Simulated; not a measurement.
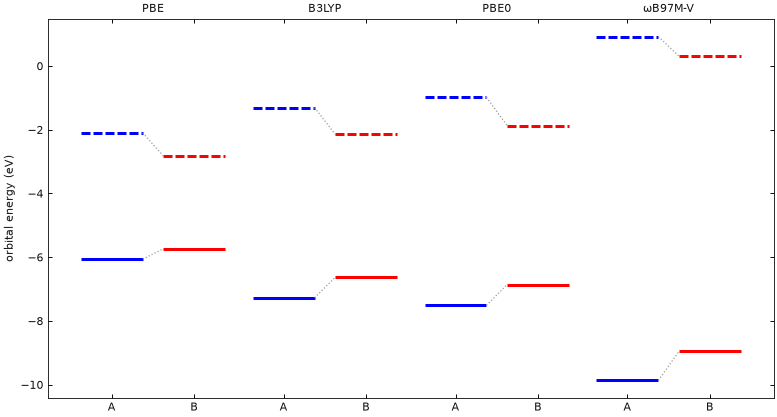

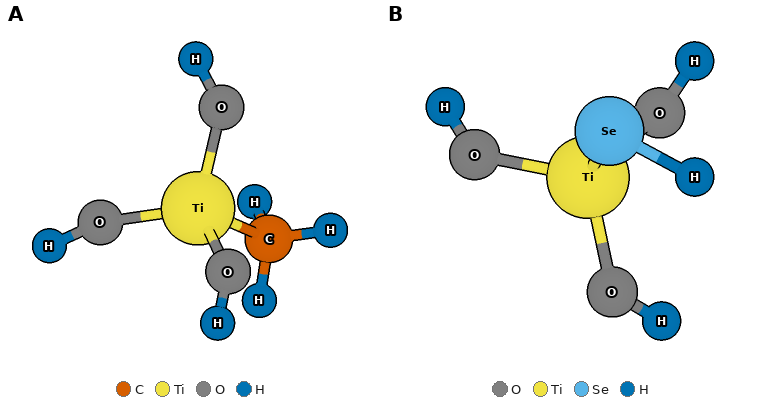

One change: A, CH₆O₃Ti (SMILES [CH3][Ti]([OH])([OH])[OH]), becomes B, TiH₄SeO₃ (SMILES [OH][Ti]([OH])([OH])[SeH]). CH₃ on Ti is replaced by SeH. HOMO (solid) and LUMO (dashed) computed in def2-TZVPP at PBE0-D4/def2-TZVP geometries, both minima by their frequencies, gas phase. Empty levels above zero depend strongly on the basis.

What does the change do to HOMO and LUMO?

PBE: the HOMO rises by 0.33 eV, the LUMO falls by 0.73 eV, and the separation goes from 3.96 to 2.91 eV. B3LYP: the HOMO rises by 0.64 eV, the LUMO falls by 0.84 eV, and the separation goes from 5.97 to 4.48 eV. PBE0: the HOMO rises by 0.65 eV, the LUMO falls by 0.89 eV, and the separation goes from 6.53 to 4.99 eV. ωB97M-V: the HOMO rises by 0.91 eV, the LUMO falls by 0.61 eV, and the separation goes from 10.79 to 9.26 eV.

Do the functionals agree on the effect?

They agree on the direction for both levels; the HOMO shift lies between 0.33 and 0.91 eV and the LUMO shift between −0.89 and −0.61 eV, while the separations themselves differ by up to 6.8 eV between functionals.
